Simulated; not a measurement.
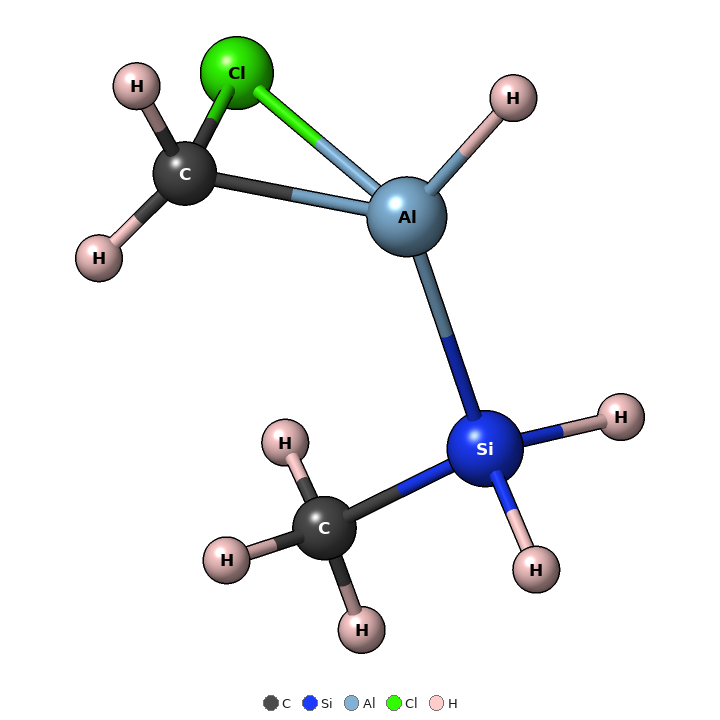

Harmonic vibrations computed with RKS PBE0-D4/def2-TZVP at a stationary point of the same level.

**How many imaginary frequencies does it have?**

A minimum: no imaginary frequency, and the lowest mode lies at 35 cm⁻¹.

**How many vibrational modes are there, and where do they lie?**

33 modes: 35, 60, 103, 159, 179, 217, 364, 377, 471, 539, 577, 605, 657, 668, 696, 710, 878, 888, 932, 1052, 1096, 1271, 1418, 1454, 1454, 1918, 2169, 2180, 3050, 3120, 3134, 3138, 3203 cm⁻¹.

Time and hardware: the PBE0-D4/def2-TZVP vibrational analysis behind this (13 atoms in its input) took 3.6 min of wall time on 4 threads of Arm Neoverse V2. The host was shared, and the program was a development build.
